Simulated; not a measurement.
# GeSi: the cell at several levels of theory, part 2 of 2

The system is GeSi (CsCl type), a generated structure that needn't be the ground state.

Plane waves. Earlier steps stand in the parts before.

## Step 3: r2SCAN: cell and atoms

Start: the result of step 2.

The input, input.yaml:

```yaml
crystal:
  lattice:
    - [3.238686603, 0.0, 0.0]
    - [0.0, 3.238686603, 0.0]
    - [0.0, 0.0, 3.238686603]
  atoms:
    - { symbol: Ge, position: [0.0, 0.0, 0.0] }
    - { symbol: Si, position: [0.5, 0.5, 0.5] }
kpoints:
  mp_grid: { grid: [8, 8, 8] }
hamiltonian:
  xc: r2scan
scf:
  occupations: { method: fermi_dirac, width: 0.02 }
relax:
  f_tol: 0.005
  cell: {}
output:
  write_density: true
  write_potential: true
  elf: true
  volumetric_format: npy
```

Started as:

```sh
> dft run input.yaml --threads 2 --pin off --max-ram 2211MiB --backend cpu --events-out ev --progress --plain --runs-dir out
```

What it wrote:

```text
Warning: RAYON_NUM_THREADS=2 ignored (pool sized by the plan → 2); use --threads N
Engine: dft, aarch64-unknown-linux-gnu
Pseudopotentials: kind: paw
Pseudopotential: Ge, paw, valence charge 14, recommended cutoff 500 eV (meta_gga), Ge.paw
Pseudopotential: Si, paw, valence charge 4, recommended cutoff 500 eV (meta_gga), Si.paw
Functional definition: r2SCAN
  parameter k0 = 0.174
  parameter k1 = 0.065
  parameter a1 = 4.9479
  exchange = r2scan_x(k0 = k0, k1 = k1, a1 = a1)
  correlation = r2scan_c
Crystal: 2 atoms, lattice volume = 33.971 Å³
Basis set: ecut = 500 eV, 847 PW (Γ), exchange–correlation on 96×96×96 points (64 copies of the dense FFT grid, shifted against one another)
Bands: 13, of which v1, the nominal top of the filled ones, is band 9 counted from 1 (8 counted from 0)
Symmetry: 48 space group operations
Space group: Pm-3m (ITA 221), of the structure as read, at distance tolerance 3.2e-5 Å
k-points: 35 of 512
Non-local potential: Ge, projectors of the file, l = 0: 2, l = 1: 2, l = 2: 3, l = 3: 1
Non-local potential: Si, projectors of the file, l = 0: 2, l = 1: 2, l = 2: 2
PAW form: soft (Blöchl's): semilocal exchange-correlation on the pseudo side does not see the compensation charge
PAW frozen core: Ge, regenerated for the run's functional (the file was generated under x = pbe(κ = 0.804, μ = 0.2195149727645171), c = pbe(β = 0.06672455060314922))
PAW frozen core: Si, regenerated for the run's functional (the file was generated under x = pbe(κ = 0.804, μ = 0.2195149727645171), c = pbe(β = 0.06672455060314922))
PAW one-centre angular grid: Ge, 590 points (default); XC on 160 Gauss nodes
PAW one-centre angular grid: Si, 302 points (default); XC on 160 Gauss nodes
Initial density: superposition of atomic densities (neutral atoms: chi_scale 0, normalization atom), corrected by the library's trained network
Initial wavefunctions: pseudopotential atomic-orbital guess
Functional: x = r2scan, c = r2scan; τ floored in thin density (d = 2e-4 eV/Å³)
SCF iter   1: F=—  HF=-4940.402173 eV  |F-HF|=—  |Δ(HF+E_count)|=         —  Δρ=7.14e-3  dr2=1.55e-2  dr2_τ=2.02e-3  ethr=1.77e-3  ⟨swp⟩=5.9  Hψ=5950  notcnv=0
automatic band count: the SCF goes on with 17 bands, as 13 were too few: the levels above may hold too much charge
preconditioner: auto → none  [insulator: Δε(μ)=0.119 eV  Ē_g=25.133 eV  σ=0.020 eV  W_gap=0.84  n_scr=6 (ndim 8)  ℏωp=27.0 eV  f_vac=0.000  D(μ)=1.15/eV (n_scr^D=6)  ε∞_Penn≈2.2]
SCF iter   2: F=—  HF=-4940.414173 eV  |F-HF|=—  |Δ(HF+E_count)|=   1.20e-2  Δρ=2.38e-3  dr2=1.78e-3  dr2_τ=2.88e-5  ethr=8.59e-5  ⟨swp⟩=2.2  Hψ=1396  notcnv=0  defer=93
SCF iter   3: F=—  HF=-4940.413932 eV  |F-HF|=—  |Δ(HF+E_count)|=   2.41e-4  Δρ=1.44e-3  dr2=3.54e-4  dr2_τ=3.88e-6  ethr=9.89e-6  ⟨swp⟩=2.0  Hψ=1000  notcnv=0  defer=93
SCF iter   4: F=—  HF=-4940.414072 eV  |F-HF|=—  |Δ(HF+E_count)|=   1.39e-4  Δρ=1.32e-4  dr2=3.82e-6  dr2_τ=6.88e-8  ethr=1.97e-6  ⟨swp⟩=2.0  Hψ=650  notcnv=0  defer=93
SCF iter   5: F=—  HF=-4940.414072 eV  |F-HF|=—  |Δ(HF+E_count)|=   2.54e-7  Δρ=1.96e-5  dr2=1.23e-7  dr2_τ=2.15e-9  ethr=2.12e-8  ⟨swp⟩=2.0  Hψ=646  notcnv=0  defer=93
SCF iter   6: F=-4940.414072 eV  HF=-4940.414072 eV  |F-HF|=1.10e-8  |Δ(HF+E_count)|=   1.01e-7  Δρ=5.65e-6  dr2=9.05e-9  dr2_τ=1.28e-10  ethr=5.56e-10  ⟨swp⟩=7.8  Hψ=2558  notcnv=0
SCF 1 converged in 6 iterations: F = -4940.414072 eV  dr2 = 9.05e-9
relax step   1: F+E_penalty+E_count = -4940.41407205 eV  Δ(F+E_penalty+E_count) = +0.000e0 eV  max|allowed force component| = 9.861e-32 eV/Å  Δτ_max = 0.0000 Å  P = -1.967 GPa  Ω = 33.971 Å³  (6 SCF iters, dr2 threshold 1.00e-7 eV, accepted)
Crystal: 2 atoms, lattice volume = 32.859 Å³
Bands: 17, of which v1, the nominal top of the filled ones, is band 9 counted from 1 (8 counted from 0)
Initial density: handed on by an earlier stage of this run
Initial wavefunctions: those handed on with the density
iter 1 solved again at ethr=9.98e-7 eV; its pass at ethr=3.10e-3 eV (dr2=1.80e-4 eV) is discarded
SCF iter   1: F=—  HF=-4940.414085 eV  |F-HF|=—  |Δ(HF+E_count)|=         —  Δρ=8.46e-4  dr2=1.81e-4  dr2_τ=1.24e-3  ethr=9.98e-7  ⟨swp⟩=2.2  Hψ=3961  notcnv=0
preconditioner: auto → none  [insulator: Δε(μ)=0.081 eV  Ē_g=25.188 eV  σ=0.020 eV  W_gap=0.70  n_scr=6 (ndim 8)  ℏωp=27.5 eV  f_vac=0.000  D(μ)=1.57/eV (n_scr^D=18)  ε∞_Penn≈2.2]
SCF iter   2: F=—  HF=-4940.419675 eV  |F-HF|=—  |Δ(HF+E_count)|=   5.59e-3  Δρ=5.57e-4  dr2=9.71e-5  dr2_τ=8.31e-7  ethr=9.98e-7  ⟨swp⟩=2.3  Hψ=1191  notcnv=0
SCF iter   3: F=—  HF=-4940.419699 eV  |F-HF|=—  |Δ(HF+E_count)|=   2.41e-5  Δρ=2.45e-4  dr2=1.42e-5  dr2_τ=1.19e-7  ethr=5.39e-7  ⟨swp⟩=2.9  Hψ=901  notcnv=0
SCF iter   4: F=—  HF=-4940.419706 eV  |F-HF|=—  |Δ(HF+E_count)|=   6.71e-6  Δρ=5.32e-5  dr2=1.58e-6  dr2_τ=2.26e-8  ethr=7.90e-8  ⟨swp⟩=2.0  Hψ=905  notcnv=0
SCF iter   5: F=-4940.419705 eV  HF=-4940.419705 eV  |F-HF|=1.10e-7  |Δ(HF+E_count)|=   1.61e-7  Δρ=1.41e-5  dr2=5.68e-8  dr2_τ=1.21e-9  ethr=1.11e-9  ⟨swp⟩=5.4  Hψ=2883  notcnv=0
SCF 2 converged in 5 iterations: F = -4940.419705 eV  dr2 = 5.68e-8
relax step   2: F+E_penalty+E_count = -4940.41970533 eV  Δ(F+E_penalty+E_count) = -5.633e-3 eV  max|allowed force component| = 6.612e-32 eV/Å  Δτ_max = 0.0000 Å  P = +0.508 GPa  Ω = 32.859 Å³  energy of the carried Pulay correction = +2.528e-4 eV  (5 SCF iters, dr2 threshold 2.00e-7 eV, accepted)
Crystal: 2 atoms, lattice volume = 33.081 Å³
iter 1 solved again at ethr=7.89e-8 eV; its pass at ethr=3.10e-3 eV (dr2=1.42e-5 eV) is discarded
SCF iter   1: F=—  HF=-4940.419704 eV  |F-HF|=—  |Δ(HF+E_count)|=         —  Δρ=1.81e-4  dr2=9.57e-6  dr2_τ=5.30e-5  ethr=7.89e-8  ⟨swp⟩=2.0  Hψ=3685  notcnv=0
preconditioner: auto → none  [insulator: Δε(μ)=0.085 eV  Ē_g=25.140 eV  σ=0.020 eV  W_gap=0.70  n_scr=6 (ndim 8)  ℏωp=27.4 eV  f_vac=0.000  D(μ)=1.36/eV (n_scr^D=6)  ε∞_Penn≈2.2]
SCF iter   2: F=—  HF=-4940.419986 eV  |F-HF|=—  |Δ(HF+E_count)|=   2.81e-4  Δρ=1.14e-4  dr2=4.45e-6  dr2_τ=4.52e-8  ethr=5.32e-8  ⟨swp⟩=2.2  Hψ=908  notcnv=0
SCF iter   3: F=—  HF=-4940.419986 eV  |F-HF|=—  |Δ(HF+E_count)|=   3.67e-7  Δρ=5.38e-5  dr2=4.96e-7  dr2_τ=5.20e-9  ethr=2.47e-8  ⟨swp⟩=2.8  Hψ=900  notcnv=0
SCF iter   4: F=-4940.419986 eV  HF=-4940.419986 eV  |F-HF|=2.44e-8  |Δ(HF+E_count)|=   4.51e-7  Δρ=1.61e-5  dr2=7.29e-8  dr2_τ=5.02e-10  ethr=1.11e-9  ⟨swp⟩=7.1  Hψ=2667  notcnv=0
SCF 3 converged in 4 iterations: F = -4940.419986 eV  dr2 = 7.29e-8
relax step   3: F+E_penalty+E_count = -4940.41998635 eV  Δ(F+E_penalty+E_count) = -2.810e-4 eV  max|allowed force component| = 3.040e-31 eV/Å  Δτ_max = 0.0000 Å  P = -0.027 GPa  Ω = 33.081 Å³  energy of the carried Pulay correction = +2.016e-4 eV  (4 SCF iters, dr2 threshold 2.00e-7 eV, accepted)
Initial wavefunctions: pseudopotential atomic-orbital guess (no wavefunctions were taken with the density)
iter 1 solved again at ethr=6.28e-8 eV; its pass at ethr=3.10e-3 eV (dr2=1.13e-5 eV) is discarded
SCF iter   1: F=—  HF=-4940.419789 eV  |F-HF|=—  |Δ(HF+E_count)|=         —  Δρ=2.55e-5  dr2=8.90e-8  dr2_τ=1.11e-7  ethr=6.28e-8  ⟨swp⟩=3.2  Hψ=4815  notcnv=0
preconditioner: auto → none  [insulator: Δε(μ)=0.085 eV  Ē_g=25.141 eV  σ=0.020 eV  W_gap=0.70  n_scr=6 (ndim 8)  ℏωp=27.4 eV  f_vac=0.000  D(μ)=1.37/eV (n_scr^D=6)  ε∞_Penn≈2.2]
SCF iter   2: F=—  HF=-4940.419792 eV  |F-HF|=—  |Δ(HF+E_count)|=   3.07e-6  Δρ=1.78e-5  dr2=3.49e-8  dr2_τ=2.19e-9  ethr=4.95e-10  ⟨swp⟩=2.0  Hψ=905  notcnv=0
SCF iter   3: F=—  HF=-4940.419792 eV  |F-HF|=—  |Δ(HF+E_count)|=   5.39e-8  Δρ=3.91e-6  dr2=2.62e-9  dr2_τ=1.78e-10  ethr=1.94e-10  ⟨swp⟩=2.1  Hψ=743  notcnv=0
SCF iter   4: F=—  HF=-4940.419792 eV  |F-HF|=—  |Δ(HF+E_count)|=   3.41e-9  Δρ=9.77e-7  dr2=3.13e-10  dr2_τ=6.10e-12  ethr=1.46e-11  ⟨swp⟩=2.0  Hψ=914  notcnv=0
SCF iter   5: F=-4940.419792 eV  HF=-4940.419792 eV  |F-HF|=2.09e-11  |Δ(HF+E_count)|=  9.09e-12  Δρ=1.88e-7  dr2=6.10e-12  dr2_τ=9.38e-14  ethr=1.00e-12  ⟨swp⟩=3.8  Hψ=2377  notcnv=0
SCF 4 converged in 5 iterations: F = -4940.419792 eV  dr2 = 6.10e-12
relax step   4: F+E_penalty+E_count = -4940.41979188 eV  Δ(F+E_penalty+E_count) = +1.945e-4 eV  max|allowed force component| = 5.752e-32 eV/Å  Δτ_max = 0.0000 Å  P = -0.031 GPa  Ω = 33.081 Å³  stress off target by 3.06e-2 GPa  SCF on the basis re-selected at this cell (its energy is not comparable with the rows above)  (5 SCF iters)
basis re-selected at this cell: Δ(F+E_penalty+E_count) = +1.945e-4 eV, ΔP = -0.004 GPa vs the last step (what re-selecting the basis moved, of the pressure what is left beyond the Pulay correction that the steps carried, after the strain that the cell walked since its last selection, with what the two solves' SCF thresholds leave and, on support functions, any second-order correction that the steps lacked; it is no measure of the basis error at this ecutwfc). This SCF's stress stands 3.06e-2 GPa from its target on what of the cell is left free (relax.cell.stress_tol is 5.00e-2 GPa) and its largest allowed force component is 5.75e-32 eV/Å (relax.f_tol is 5.00e-3 eV/Å): within both
SCF converged after 5 iterations
Free energy (F): -4940.419792 eV
Harris-Foulkes:  -4940.419792 eV  (|F-HF|=2.09e-11)
Internal energy: -4940.417872 eV  (E = F + TS)
E sigma→0 (E₀):  -4940.418832 eV
Entropy (-TS):   -0.001920 eV (-0.960 meV/atom)
Fermi energy:    10.983736 eV
--- Per-component energies (eV) ---
  E_band       = -101.842780
  E_kinetic    = 150.136683
  E_local      = -2360.574175  (includes V_loc(G=0)·N_el)
  E_nonlocal   = 441.872378
  E_hartree    = 1050.490690
  E_xc         = -120.708021
  E_vxc        = -118.755203  (∫ρ·V_xc dr)
  E_paw        = -2549.951166  (= ΣΔE_a)
  E_vpaw       = -321.811182  (= ΣTr[D̂ρ^β])
  E_aug_tail   = 0.000027  (compensation charges beyond the density's cutoff)
  E_vtau       = 6.307326  (kinetic-family band-sum trace: ∫τ·v_τ [+ j·A + Jᵃ·Aᵃ] dr)
  E_ewald      = -1550.522089
  E_core_change = -1.162199  (= ΣΔE_core)
  E_smearing   = -0.001920  (= −TS)
  E_closure    = -0.000000  (closes the sum)
  Σ components = -4940.419792   (vs F -4940.419792, Δ=0.00e0)
--- Forces (eV/Å), atoms counted from 1 ---
  atom   1  Ge    -0.00000000     0.00000000    -0.00000000
  atom   2  Si    -0.00000000    -0.00000000     0.00000000
  max |Σ_I F_I| component: 4.93e-32 eV/Å
--- Stress (GPa, compression-positive) ---
       -0.030610       0.000000      -0.000000
        0.000000      -0.030610       0.000000
       -0.000000       0.000000      -0.030610
  P = ⅓ Tr σ = -0.0306 GPa (-0.306 kbar)
--- Band table (eV; the first three rows and the last of 35) ---
  k-point 0: bands = ["-14.4248", "-14.4248", "-14.3761", "-14.3761", "-14.3761", "-3.5508", "10.3882", "10.3882", "10.3882", "10.4165", "14.6228", "14.6228", "21.9283", "21.9283", "21.9283", "25.1496", "25.1496"]
  k-point 1: bands = ["-14.4243", "-14.4173", "-14.3789", "-14.3789", "-14.3758", "-3.3132", "7.7470", "10.6220", "10.6220", "11.6901", "14.8439", "16.6022", "20.6053", "20.6053", "20.9621", "25.3315", "25.6754"]
  k-point 2: bands = ["-14.4230", "-14.3994", "-14.3855", "-14.3855", "-14.3751", "-2.6010", "4.9104", "11.3190", "11.3190", "12.5013", "15.4994", "18.2800", "18.2800", "18.9751", "20.4603", "23.1892", "25.8495"]
  k-point 34: bands = ["-14.4175", "-14.4175", "-14.4175", "-14.3418", "-14.3418", "5.5817", "6.7779", "8.3432", "8.3432", "8.3432", "8.6325", "8.6325", "8.6325", "31.7965", "31.7965", "32.0690", "32.0690"]
--- Relaxed structure (3 steps of the walk, 3 accepted, 1 SCFs on fresh bases) ---
  F+E_penalty+E_count = -4940.41979188 eV   max|allowed force component| = 5.752e-32 eV/Å   (the final SCF, on the basis selected at the relaxed cell)
  cell:  # Å, volume = 33.0808 Å³
    - [3.2101506508331448, -1.2739224111311402e-34, 2.5679065925163143e-34]
    - [-1.2739224111311402e-34, 3.2101506508331448, 0.0]
    - [2.5679065925163143e-34, 0.0, 3.2101506508331448]
  atoms:
    - { symbol: Ge, position: [-1.6105480107945592e-35, -1.858324627839956e-36, 1.2388830852266048e-36] }
    - { symbol: Si, position: [0.5, 0.5, 0.5] }
```

Wall time 6.6 s (2 threads of Arm Neoverse V1, shared host); peak memory 0.38 GiB.

Ionic steps:

```
step  energy change (meV/atom)  largest force (eV/Å)  pressure (GPa)  volume (Å³/atom)
   1                       0.0                0.0000           -1.97            16.985
   2                      -2.8                0.0000            0.51            16.429
   3                      -3.0                0.0000           -0.03            16.540
   4                      -2.9                0.0000           -0.03            16.540
```

Step 4 solves the same cell on a plane-wave basis chosen anew, so the energy can jump there without a move.

The table lists every geometry solved, with passes on a fresh basis, whose energies don't compare exactly with the rows above.

|  | before | after | change |
| --- | --- | --- | --- |
| a (Å) | 3.239 | 3.210 | -0.88 % |
| volume (Å³/atom) | 16.985 | 16.540 | -2.62 % |
| shortest distance (Å) | 2.805 | 2.780 | -0.88 % |
| space group | Pm-3m | Pm-3m | same |

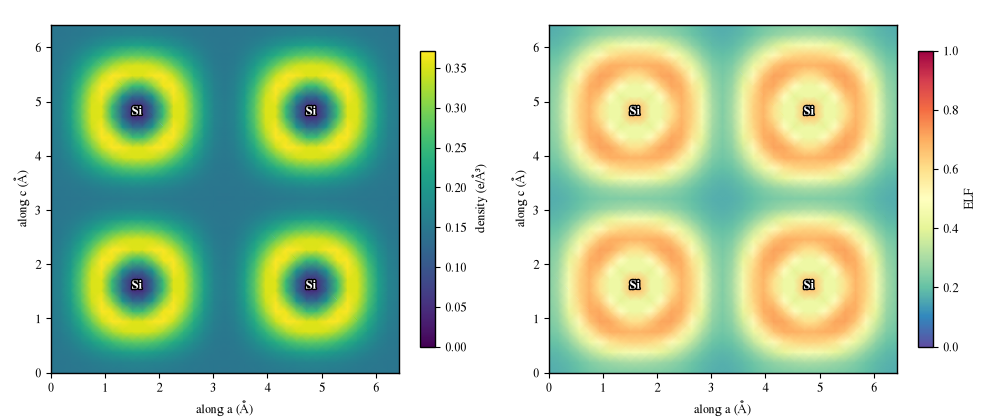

Density (left) and ELF (right) in a lattice plane of the grid's cell (edges 3.21 and 3.21 Å, at 0.500 of the third edge), which holds Si. Only atoms in the plane are labelled. Both are smooth fields of the valence electrons: close to the nuclei they are not physical.

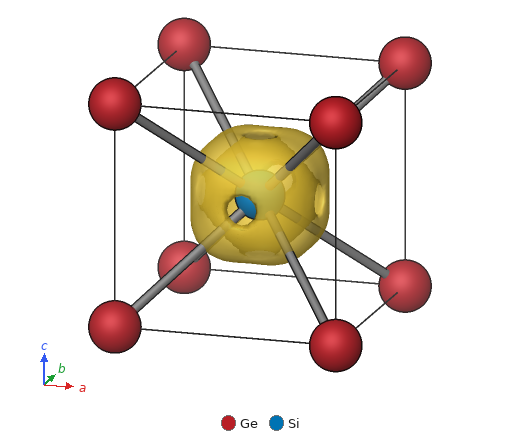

Surface of ELF = 0.69, drawn in one cell.

Outside the cores ELF peaks at 0.75 on the Si–Ge line, 0.9 Å from Si.

## Step 4: The cells side by side

The summary covers parts 1 to 2.

| level | a (Å) | volume (Å³/atom) | space group | SCF geometries |
| --- | --- | --- | --- | --- |
| PBE | 3.239 | 16.985 | Pm-3m | 7 |
| r2SCAN | 3.210 | 16.540 | Pm-3m | 4 |

What this shows: The first relaxation changed the volume by +25.7 % from the start. r2SCAN gives the smallest cell and PBE the largest; they differ by 2.7 % in volume, a mean of 0.9 % in length.
